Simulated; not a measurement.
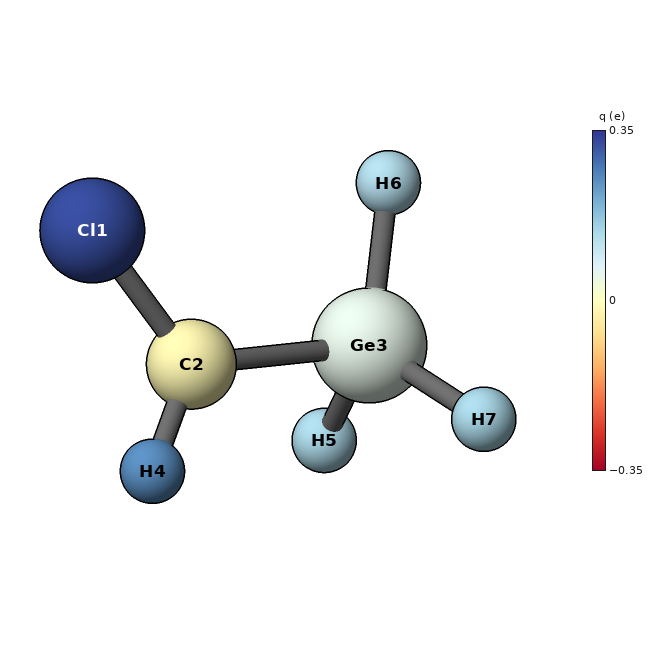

Atoms are coloured by their Mulliken charges. Charge +1, singlet. Computed geometry: PBE0-D4/def2-TZVP optimisation. No frequency run is at hand to confirm it as a minimum. Properties computed with RKS PBE0-D4/def2-TZVP.

List the Mulliken charges.

```tsv
atom	value (e)
Cl1	0.32
C2	−0.02
Ge3	0.05
H4	0.25
H5	0.14
H6	0.13
H7	0.14
```

Mulliken values depend strongly on the basis set and can even reverse the polarity of a bond.

The PBE0-D4/def2-TZVP relaxation behind this (7 atoms in its input) took 26 s (wall time) on 2 threads of Arm Neoverse V1. The host was shared, so the time is rough. The program was a development build.
